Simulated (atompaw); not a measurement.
Pseudopotential generation, with input and output: W

Tungsten (W, Z = 74), core [Xe] 4f14, reference valence 5d4.5 6s1.5 6p0, valence charge 6. Level asked for: PAW (atompaw) potential, PBE, scalar-relativistic, made with atompaw 4.2.0.5.

Input:
```
W 74
GGA-PBE scalarrelativistic loggrid 2001 logderivrange -2 5 176
6 6 5 4 0 0
6 0 1.5
6 1 0
5 2 4.5
0 0 0
c
c
c
c
c
v
c
c
c
c
v
c
c
v
c
2
3.00 2.65 2.80 2.60
y
0.15
n
y
1.35
n
y
0.05
n
custom rrkj gramschmidtortho sinc
3 -0.5 vpsmatchnc
3.00
2.60
3.00
3.00
3.00
3.00
```

The lines that ask for output files, and the closing END, are left off the end of the input.

Command:
```bash
atompaw < W.input > W.log
```

Output:
```
 Completed calculations for W (AE)

 Exchange-correlation type: GGA, Perdew-Burke-Ernzerhof

 Radial integration grid is logarithmic
 r0 =   9.2376146E-05 h =   6.8358348E-03   n =      2001 rmax =   8.0000000E+01

 Scalar relativistic calculation

 AEatom converged in  35 iterations
   nz     =  74.00
   delta  =       3.066957953586E-15

 All Electron Orbital energies:
  n  l      occupancy      energy
  1  0      2.0000000E+00 -5.1079599E+03
  2  0      2.0000000E+00 -8.8154813E+02
  3  0      2.0000000E+00 -2.0296853E+02
  4  0      2.0000000E+00 -4.1812214E+01
  5  0      2.0000000E+00 -5.7370443E+00
  6  0      1.5000000E+00 -3.9789162E-01
  2  1      6.0000000E+00 -7.7086058E+02
  3  1      6.0000000E+00 -1.7019559E+02
  4  1      6.0000000E+00 -3.1064204E+01
  5  1      6.0000000E+00 -3.1059779E+00
  6  1      0.0000000E+00 -9.1280012E-02
  3  2      1.0000000E+01 -1.3252847E+02
  4  2      1.0000000E+01 -1.7447986E+01
  5  2      4.5000000E+00 -2.8402103E-01
  4  3      1.4000000E+01 -2.3644424E+00

 Total energy
   Total                    :   -32284.97641643688621

 ---
 Completed calculations for W (SC)

 Exchange-correlation type: GGA, Perdew-Burke-Ernzerhof

 Radial integration grid is logarithmic
 r0 =   9.2376146E-05 h =   6.8358348E-03   n =      2001 rmax =   8.0000000E+01

 Scalar relativistic calculation

 SCatom converged in   3 iterations
   nz     =  74.00
   delta  =       1.524004536220E-17

 Valence Electron Orbital energies:
  n  l      occupancy      energy
   6  0      1.5000000E+00 -3.9789162E-01
   6  1      0.0000000E+00 -9.1280012E-02
   5  2      4.5000000E+00 -2.8402103E-01

 Total energy
   Total                    :   -32284.97641643731185
   Valence                  :     -654.27497884533989

 PAW parameters:
       lmax =            2
         rc =    3.0065594024247702
        irc =         1521
   rc_shape =    2.6584608306728525
    rc_vloc =    2.8078971211369610
    rc_core =    2.6044957748055020
   Vloc: VPS match (norm-conservation) with l= 3;e=  -5.0000E-01
   Projector type: RRKJ pseudization + Gram-Schmidt ortho.
   Sinc^2 compensation charge shape zeroed at   2.6585E+00

 Number of basis functions     6
 No.   n  nodes  l      Energy         Cp coeff         Occ
  1    6    5    0   -0.3978916E+00  0.1000000E+01  0.1500000E+01
  2  999    6    0    0.1500000E+00  0.1010118E-01  0.0000000E+00
  3    6    4    1   -0.9128001E-01  0.1000000E+01  0.0000000E+00
  4  999    5    1    0.1350000E+01  0.4597241E-01  0.0000000E+00
  5    5    2    2   -0.2840210E+00  0.1000000E+01  0.4500000E+01
  6  999    3    2    0.5000000E-01  0.2435449E+00  0.0000000E+00

 Eigenvalues of overlap operator (in the basis of projectors):
    1       -4.21122133E-01
    2        3.31440897E-03
    3        1.63270556E-01
    4        1.17738794E+01
    5        1.43228313E+01
    6        1.25776613E+02

The overlap operator has at least one negative eigenvalue!
It might be not positive definite...
Program is stopping.
This probably means that your projectors are too similar
or that your PAW basis is incomplete.
Advice: try to change your input parameters (f.i. : reference energies).
```

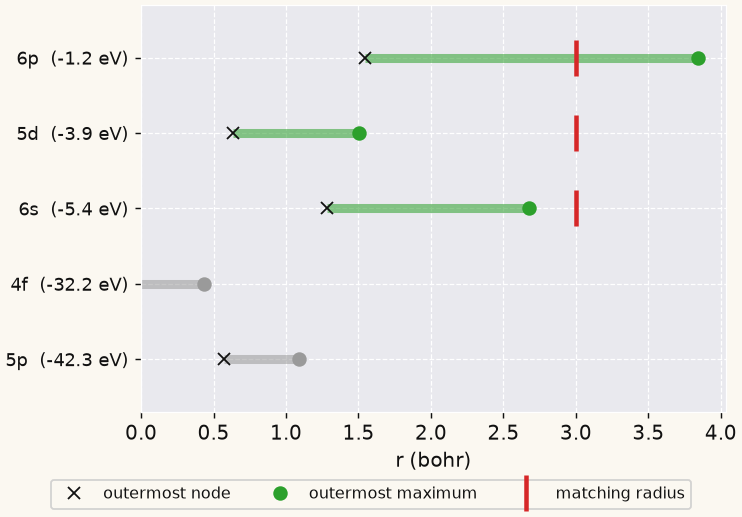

*Outer shells of the all-electron reference atom: each bar runs from the outermost node (or the nucleus) to the outermost maximum of u(r); the tick is the radius chosen for the pseudo-wave. Shells without a tick have no pseudo-wave of their own. Levels, nodes and maxima are from ld1.x, scalar-relativistic.*

- Radii against the shells: 6s: 3.00 bohr, outside the maximum; 5d: 3.00 bohr, outside the maximum; 6p: 3.00 bohr, between node and maximum.

Outcome:

| quantity | value |
| --- | --- |
| outcome | ended with an error |
| hardware | 1 CPU thread, shared host |
| wall time | 8.8 s |

Diagnosis:

The generator stopped with the message “atompaw: The overlap operator has at least one negative eigenvalue!”. In words: the overlap operator built from these waves and projectors is not positive definite.
